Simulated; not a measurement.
# Single-point calculation, with input and output: Hf3Ru

The run: single-point calculation of Hf3Ru (Pm-3m, 8 atoms in the cell). Method and program: DFT PBE, scalar-relativistic, plane waves, PAW, no spin polarisation.

The structure was made by swapping elements on the sites of another compound; it need not be a known phase. It belongs to a series of runs on one base structure; here: Cu3Au (L1_2) type (Pm-3m, No. 221); cell x2.

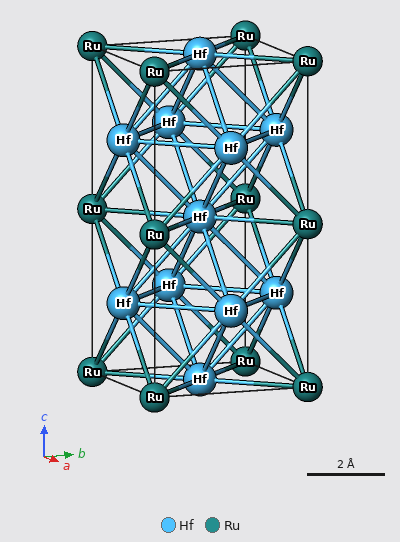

**Figure 1.** The structure (ball-and-stick view of the cell of the calculation, seen slightly off an axis). Near neighbours in the crystal (not all of them lie inside the picture): Hf has 8 Hf at 3.04 Å and 4 Ru at 3.04 Å; Ru has 12 Hf at 3.04 Å.

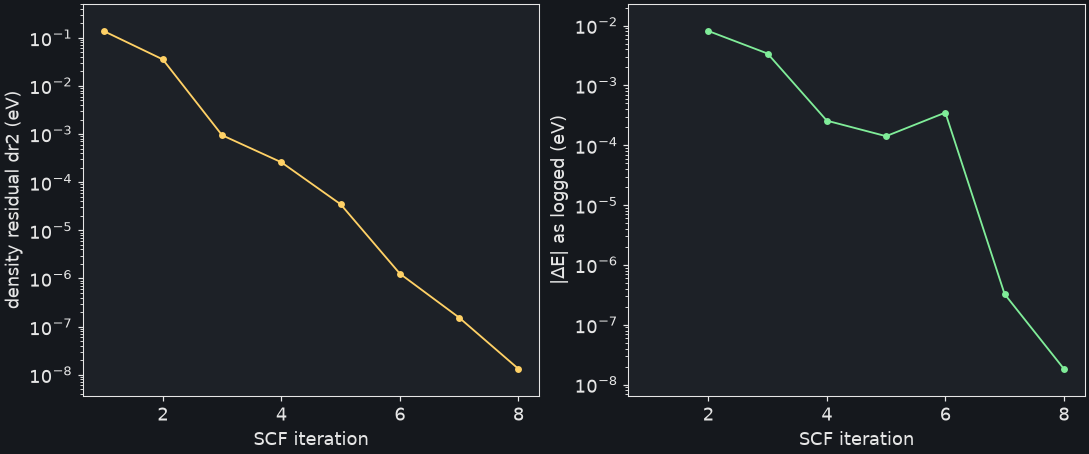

**Figure 2.** Convergence of the self-consistent field: density residual dr2 and size of the energy change against the SCF iteration. The residual falls at every step.

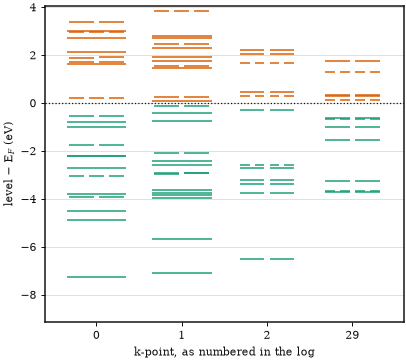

**Figure 3.** Kohn–Sham levels near the Fermi level (dotted) at the few k-points that the log prints; levels within 0.02 eV of each other stand side by side. The system is metallic on the full mesh.

The input that produced these results follows, with the program's output.

## Input
```yaml
crystal:
  lattice:
    - [-4.2943215627, 0.0, 0.0]
    - [0.0, 0.0, -4.2943215627]
    - [0.0, -8.5886431254, 0.0]
  atoms:
    - { symbol: Hf, position: [1.0, 0.5, 0.75] }
    - { symbol: Hf, position: [1.0, 0.5, 0.25] }
    - { symbol: Hf, position: [0.5, 0.5, 1.0] }
    - { symbol: Hf, position: [0.5, 0.5, 0.5] }
    - { symbol: Hf, position: [0.5, 1.0, 0.75] }
    - { symbol: Hf, position: [0.5, 1.0, 0.25] }
    - { symbol: Ru, position: [1.0, 1.0, 1.0] }
    - { symbol: Ru, position: [1.0, 1.0, 0.5] }
basis:
  ecutwfc: 420
kpoints:
  mp_grid: { grid: [6, 6, 4] }
hamiltonian:
  xc: pbe
scf:
  occupations: { method: gaussian, width: 0.1 }
output:
  forces: true
  stress: true
  eigenvalues: true
```

Launched with:
```bash
dft run input.yaml --threads 1 --pin off --max-ram 2560MiB --backend cpu --events-out ev --progress --plain --runs-dir out
```

## Output
```
Engine: dft, aarch64-unknown-linux-gnu
Pseudopotentials: kind: paw
Pseudopotential: Hf, paw, valence charge 26, recommended cutoff 420 eV (normal), Hf.paw
Pseudopotential: Ru, paw, valence charge 16, recommended cutoff 420 eV (normal), Ru.paw
Functional definition: PBE
  parameter kappa = 0.804
  parameter beta = 0.06672455060314922
  exchange = pbe_x(kappa = kappa, mu = beta*pi^2/3)
  correlation = pbe_c(beta = beta)
Crystal: 8 atoms, lattice volume = 158.385 Å³
Basis set: ecut = 420 eV, 3093 PW (Γ), exchange–correlation on 60×60×120 points (8 copies of the dense FFT grid, shifted against one another)
Bands: 113, of which v1, the nominal top of the filled ones, is band 94 counted from 1 (93 counted from 0)
Symmetry: 32 space group operations
Space group: Pm-3m (ITA 221), of the structure as read, at distance tolerance 5.4e-5 Å
k-points: 30 of 144
Non-local potential: Hf, projectors of the file, l = 0: 3, l = 1: 2, l = 2: 2, l = 3: 3
Non-local potential: Ru, projectors of the file, l = 0: 3, l = 1: 2, l = 2: 2, l = 3: 1
PAW form: soft (Blöchl's): semilocal exchange-correlation on the pseudo side does not see the compensation charge
PAW one-centre angular grid: Hf, 590 points (default); XC on 64 Gauss nodes
PAW one-centre angular grid: Ru, 590 points (default); XC on 64 Gauss nodes
Initial density: superposition of atomic densities (neutral atoms: chi_scale 0, normalization atom), corrected by the library's trained network
Initial wavefunctions: pseudopotential atomic-orbital guess
Functional: x = pbe(κ = 0.804, μ = 0.2195149727645171), c = pbe(β = 0.06672455060314922)
SCF iter   1: F=—  HF=-106085.737316 eV  |F-HF|=—  |Δ(HF+E_count)|=         —  Δρ=7.26e-3  dr2=1.38e-1  ethr=1.77e-3  ⟨swp⟩=4.7  Hψ=9642  notcnv=0  defer=18
preconditioner: auto → Kerker (q_TF=auto, 2.807 Å⁻¹)  [metal: Δε(μ)=0.035 eV  Ē_g=15.941 eV  σ=0.100 eV  W_gap=0.19  n_scr=54 (ndim 8)  ℏωp=37.3 eV  f_vac=0.000  D(μ)=12.90/eV (n_scr^D=150)]
SCF iter   2: F=—  HF=-106085.729169 eV  |F-HF|=—  |Δ(HF+E_count)|=   8.15e-3  Δρ=3.68e-3  dr2=3.54e-2  ethr=7.35e-5  ⟨swp⟩=1.2  Hψ=3909  notcnv=0  defer=45
SCF iter   3: F=—  HF=-106085.725752 eV  |F-HF|=—  |Δ(HF+E_count)|=   3.42e-3  Δρ=6.51e-4  dr2=9.45e-4  ethr=1.88e-5  ⟨swp⟩=2.0  Hψ=3446  notcnv=0  defer=45
SCF iter   4: F=—  HF=-106085.725494 eV  |F-HF|=—  |Δ(HF+E_count)|=   2.58e-4  Δρ=3.85e-4  dr2=2.59e-4  ethr=5.03e-7  ⟨swp⟩=2.0  Hψ=5878  notcnv=0  defer=45
SCF iter   5: F=—  HF=-106085.725352 eV  |F-HF|=—  |Δ(HF+E_count)|=   1.42e-4  Δρ=1.37e-4  dr2=3.48e-5  ethr=1.38e-7  ⟨swp⟩=2.0  Hψ=5189  notcnv=0  defer=45
SCF iter   6: F=—  HF=-106085.725704 eV  |F-HF|=—  |Δ(HF+E_count)|=   3.52e-4  Δρ=2.68e-5  dr2=1.26e-6  ethr=1.85e-8  ⟨swp⟩=2.0  Hψ=5084  notcnv=0  defer=45
SCF iter   7: F=—  HF=-106085.725704 eV  |F-HF|=—  |Δ(HF+E_count)|=   3.25e-7  Δρ=8.48e-6  dr2=1.54e-7  ethr=6.68e-10  ⟨swp⟩=2.0  Hψ=5903  notcnv=0  defer=45
SCF iter   8: F=-106085.725704 eV  HF=-106085.725704 eV  |F-HF|=6.46e-8  |Δ(HF+E_count)|=   1.83e-8  Δρ=3.05e-6  dr2=1.33e-8  ethr=5.32e-11  ⟨swp⟩=9.2  Hψ=15480  notcnv=0
SCF 1 converged in 8 iterations: F = -106085.725704 eV  dr2 = 1.33e-8
  greatest PAW one-centre occupation: 0.998 electrons in one spin orbital (limit 2), on the Hf atom at site 5 (counted from 0), in its partial waves of l = 0
SCF converged after 8 iterations
Free energy (F): -106085.725704 eV
Harris-Foulkes:  -106085.725704 eV  (|F-HF|=6.46e-8)
Internal energy: -106085.662871 eV  (E = F + TS)
E sigma→0 (E₀):  -106085.694287 eV
Entropy (-TS):   -0.062833 eV (-7.854 meV/atom)
Fermi energy:    20.648467 eV
--- Per-component energies (eV) ---
  E_band       = 192.673135
  E_kinetic    = 3578.124057
  E_local      = -32755.234759  (includes V_loc(G=0)·N_el)
  E_nonlocal   = -6777.631272
  E_hartree    = 15071.539314
  E_xc         = -2183.305168
  E_vxc        = -2077.467625  (∫ρ·V_xc dr)
  E_paw        = -48491.200978  (= ΣΔE_a)
  E_vpaw       = 8081.807989  (= ΣTr[D̂ρ^β])
  E_aug_tail   = -0.000356  (compensation charges beyond the density's cutoff)
  E_ewald      = -34527.953708
  E_smearing   = -0.062833  (= −TS)
  E_closure    = -0.000000  (closes the sum)
  Σ components = -106085.725704   (vs F -106085.725704, Δ=0.00e0)
--- Forces (eV/Å), atoms counted from 1 ---
  atom   1  Hf     0.00000000     0.00000000     0.00000000
  atom   2  Hf     0.00000000     0.00000000     0.00000000
  atom   3  Hf    -0.00000000    -0.00000000    -0.00000000
  atom   4  Hf    -0.00000000    -0.00000000     0.00000000
  atom   5  Hf     0.00000000     0.00000000     0.00000000
  atom   6  Hf     0.00000000     0.00000000     0.00000000
  atom   7  Ru    -0.00000000     0.00000000    -0.00000000
  atom   8  Ru    -0.00000000     0.00000000    -0.00000000
  max |Σ_I F_I| component: 6.12e-28 eV/Å
--- Stress (GPa, compression-positive) ---
        0.440350       0.000000       0.000000
        0.000000      -0.944308       0.000000
       -0.000000       0.000000       0.440350
  P = ⅓ Tr σ = -0.0212 GPa (-0.212 kbar)
--- Band table (eV; the first three rows and the last of 30) ---
  k-point 0: bands = ["-51.4451", "-51.4451", "-41.0723", "-41.0349", "-41.0064", "-40.9688", "-40.9643", "-40.9641", "-21.4437", "-21.4434", "-21.4277", "-21.4277", "-21.4269", "-21.4269", "-10.1226", "-10.1190", "-10.1190", "-9.9775", "-9.9775", "-9.7871", "-9.7383", "-9.6972", "-9.6972", "-9.6395", "-9.6239", "-9.6239", "-9.6212", "-9.4181", "-9.4181", "-9.3381", "-9.3334", "-9.3334", "8.9835", "8.9920", "8.9951", "8.9951", "8.9985", "8.9985", "8.9989", "8.9997", "9.0005", "9.0005", "9.0083", "9.0104", "9.0163", "9.0177", "9.0177", "9.0193", "9.0193", "9.0211", "9.0211", "9.0226", "9.0234", "9.0286", "9.0286", "9.0338", "9.0355", "9.0365", "9.0383", "9.0383", "9.0408", "9.0418", "9.0418", "9.0429", "9.0429", "9.0486", "9.0538", "9.0538", "9.0665", "9.0705", "9.0706", "9.0710", "9.0710", "9.0711", "13.3666", "15.7631", "16.1445", "16.7296", "16.7419", "16.8545", "17.6055", "17.6055", "17.6101", "17.9238", "18.4286", "18.4504", "18.9093", "18.9093", "19.6433", "19.8333", "20.1004", "20.1004", "20.8428", "20.8428", "20.8468", "22.2693", "22.3716", "22.3716", "22.5337", "22.5445", "22.7895", "23.3433", "23.6171", "23.6196", "23.6196", "23.6648", "24.0358", "24.0358", "25.1966", "25.5434", "25.5434", "25.5452", "26.3477"]
  k-point 1: bands = ["-51.4451", "-51.4451", "-41.0687", "-41.0444", "-40.9969", "-40.9725", "-40.9643", "-40.9641", "-21.4437", "-21.4435", "-21.4276", "-21.4276", "-21.4270", "-21.4270", "-10.1027", "-10.1027", "-10.0973", "-10.0050", "-10.0050", "-9.9091", "-9.6792", "-9.6792", "-9.6368", "-9.6300", "-9.6300", "-9.6239", "-9.6069", "-9.4062", "-9.4062", "-9.3729", "-9.3460", "-9.3460", "8.9860", "8.9938", "8.9959", "8.9959", "8.9989", "8.9995", "8.9997", "8.9997", "9.0000", "9.0000", "9.0034", "9.0049", "9.0108", "9.0108", "9.0173", "9.0216", "9.0216", "9.0224", "9.0247", "9.0260", "9.0260", "9.0267", "9.0267", "9.0345", "9.0364", "9.0368", "9.0368", "9.0401", "9.0417", "9.0422", "9.0422", "9.0429", "9.0429", "9.0528", "9.0570", "9.0570", "9.0631", "9.0684", "9.0689", "9.0689", "9.0705", "9.0706", "13.5626", "14.9698", "16.6988", "16.8028", "16.8845", "17.0019", "17.6908", "17.7102", "17.7221", "17.7221", "18.0712", "18.2356", "18.5546", "18.5546", "19.8916", "20.2099", "20.5233", "20.5233", "20.7087", "20.9026", "20.9026", "22.1094", "22.1990", "22.1990", "22.3785", "22.5837", "22.9581", "23.0898", "23.0898", "23.3719", "23.4434", "24.4665", "24.4665", "24.4733", "25.2354", "25.4789", "25.7216", "25.7216", "25.9072"]
  k-point 2: bands = ["-51.4451", "-51.4451", "-41.0586", "-41.0586", "-40.9827", "-40.9827", "-40.9642", "-40.9642", "-21.4436", "-21.4436", "-21.4273", "-21.4273", "-21.4273", "-21.4273", "-10.0588", "-10.0588", "-10.0588", "-10.0588", "-10.0237", "-10.0237", "-9.6493", "-9.6493", "-9.6493", "-9.6493", "-9.6303", "-9.6303", "-9.4695", "-9.4695", "-9.3764", "-9.3764", "-9.3764", "-9.3764", "8.9932", "8.9932", "8.9978", "8.9978", "8.9978", "8.9978", "8.9986", "8.9986", "8.9991", "8.9991", "9.0044", "9.0044", "9.0044", "9.0044", "9.0198", "9.0198", "9.0234", "9.0234", "9.0234", "9.0234", "9.0296", "9.0296", "9.0326", "9.0326", "9.0326", "9.0326", "9.0382", "9.0382", "9.0426", "9.0426", "9.0426", "9.0426", "9.0540", "9.0540", "9.0612", "9.0612", "9.0635", "9.0635", "9.0635", "9.0635", "9.0706", "9.0706", "14.1255", "14.1255", "16.8926", "16.8926", "17.2635", "17.2635", "17.4502", "17.4502", "17.9194", "17.9194", "18.0584", "18.0584", "18.0584", "18.0584", "20.3429", "20.3429", "20.9471", "20.9471", "20.9471", "20.9471", "21.1187", "21.1187", "22.3199", "22.3199", "22.3199", "22.3199", "22.7080", "22.7080", "22.8557", "22.8557", "24.7091", "24.7091", "25.2834", "25.2834", "25.2834", "25.2834", "25.3437", "25.3437", "25.6739"]
  k-point 29: bands = ["-51.4450", "-51.4450", "-41.0062", "-41.0062", "-40.9992", "-40.9992", "-40.9992", "-40.9992", "-21.4441", "-21.4441", "-21.4299", "-21.4299", "-21.4299", "-21.4299", "-10.2778", "-10.2778", "-10.0461", "-10.0461", "-9.9429", "-9.9429", "-9.9429", "-9.9429", "-9.5054", "-9.5054", "-9.4600", "-9.4600", "-9.4600", "-9.4600", "-9.3626", "-9.3626", "-9.3569", "-9.3569", "8.9803", "8.9803", "8.9805", "8.9805", "8.9850", "8.9850", "8.9850", "8.9850", "8.9888", "8.9888", "8.9898", "8.9898", "9.0080", "9.0080", "9.0123", "9.0123", "9.0123", "9.0123", "9.0313", "9.0313", "9.0313", "9.0313", "9.0382", "9.0382", "9.0429", "9.0429", "9.0509", "9.0509", "9.0533", "9.0533", "9.0533", "9.0533", "9.0614", "9.0614", "9.0619", "9.0619", "9.0619", "9.0619", "9.0736", "9.0736", "9.0791", "9.0791", "16.9326", "16.9326", "16.9599", "16.9599", "16.9599", "16.9599", "17.3793", "17.3793", "19.0795", "19.0795", "19.6412", "19.6412", "19.9669", "19.9669", "19.9669", "19.9669", "20.0178", "20.0178", "20.7801", "20.7801", "20.7801", "20.7801", "20.9418", "20.9418", "20.9785", "20.9785", "21.9438", "21.9438", "21.9438", "21.9438", "22.3824", "22.3824", "24.7466", "24.7466", "24.7466", "24.7466", "25.2990", "25.2990", "25.5169"]
```

## Summary

- outcome: converged
- space group (tolerance 0.01 Å): Pm-3m (221)
- electrons treated: 188
- free energy: −106085.7257 eV
- Fermi energy: 20.648 eV
- gap on the k-point mesh: none (metallic)
- pressure: −0.02 GPa
- largest force (length of the vector): under 0.001 eV/Å
- hardware: 1 thread of Arm Neoverse V1, 24 GiB of memory available, shared host
- wall time: 30 s
- peak memory: 0.67 GiB

## Notes

Spin–orbit coupling is left out, which matters for Hf.
